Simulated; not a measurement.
# F2H4Si3 (SMILES F/[SiH]=[SiH]\[SiH2]F): what the fields show

Input file:

```
crystal:
  periodic: [false, false, false]
  atoms:
    - {symbol: F, position_ang: [-3.216194, 0.651646, 1.046269]}
    - {symbol: F, position_ang: [1.291247, 1.206607, 0.572960]}
    - {symbol: Si, position_ang: [-2.382309, 0.763797, 2.438581]}
    - {symbol: Si, position_ang: [-0.943272, 2.395588, 2.759373]}
    - {symbol: Si, position_ang: [0.324649, 2.505989, 0.797641]}
    - {symbol: H, position_ang: [-3.191949, 0.033702, 3.456612]}
    - {symbol: H, position_ang: [-0.150310, 1.916922, 3.939269]}
    - {symbol: H, position_ang: [1.210865, 3.702879, 0.819741]}
    - {symbol: H, position_ang: [-0.619564, 2.589623, -0.350669]}
basis:
  gaussian: {orbitals: def2-TZVPD}
hamiltonian: {xc: pbe0}
output: {forces: true, orbitals: {seedname: orbitals}}
```

Command:

```sh
dft run input.yaml --threads 2 --pin off --max-ram 4350MiB --events-out events.jsonl --progress --plain --runs-dir runs
```

Geometry: B3LYP-D3(BJ)/def2-SVP.

The calculation used isolated molecule in a Gaussian basis; Kohn-Sham density functional theory, functional PBE0.

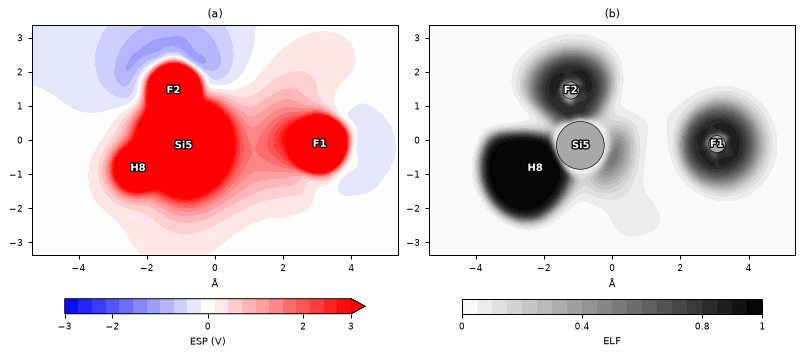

Figure 1. (a) electrostatic potential; (b) electron localisation function on the plane of atoms F2, Si5 and H8. Grey discs cover the atomic cores in the ELF map.

Read the bonding off the picture.

Answer. The plane passes through F, Si and H nuclei. Si–F (1.63 Å): the ELF peaks at about 0.85 in the valence shell of F, 0.6 Å from its nucleus, and is about 0.50 at the midpoint. Si–H (1.49 Å): the ELF climbs to about 1 towards the hydrogen, as it does in any bond to H. The ELF also peaks beside F1 and F2, away from the bonds: lone-pair regions. In this plane, outside the dense part of the molecule, the potential is most negative (−1.1 V) near F2.

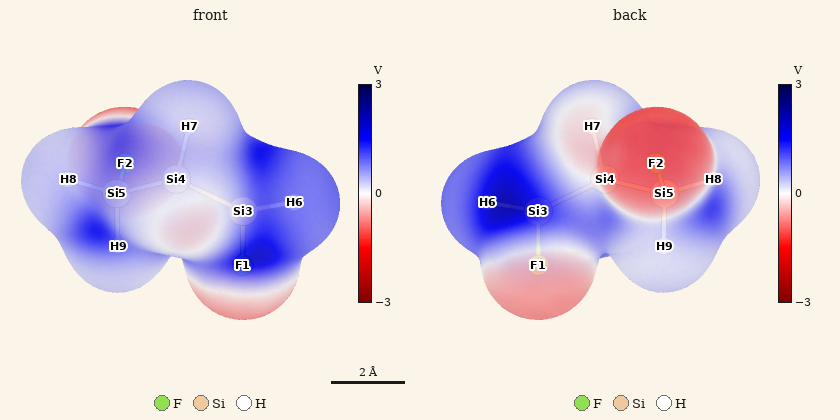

Figure 2. The molecular electrostatic potential painted on the density surface at 0.002 e/bohr³, seen from the front and from behind; the colour scale runs from red (negative) to blue (positive).

Which sites attract a positive test charge, and which a negative one?

Answer. A positive charge is drawn to the negative regions and a negative charge to the positive ones. The most negative region (about −1.0 V, or −23 kcal/mol for a unit charge) lies over F2, the most positive (about +2.0 V, or +46 kcal/mol for a unit charge) over Si3.

How polar is the molecule by this calculation?

Answer. Its dipole moment is 1.77 D.

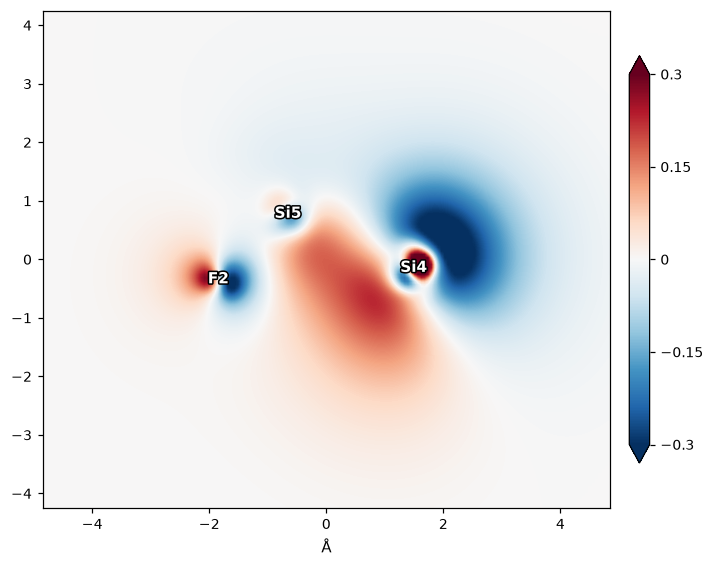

Figure 3. The HOMO on the plane of atoms F2, Si5 and Si4 (values in Å⁻³ᐟ²; the overall sign is arbitrary).

Describe this orbital and give its energy.

Answer. Its weight (Hirshfeld) is mainly on Si4 (about 50 %), Si3 (about 30 %) and Si5 (about 5 %). Its energy is −6.65 eV.

Run time: the run behind this (9 atoms in its input) took 11 s (wall time) on 2 threads of AMD EPYC 7R43 (Zen 3). The host was shared, and the program was a development build.
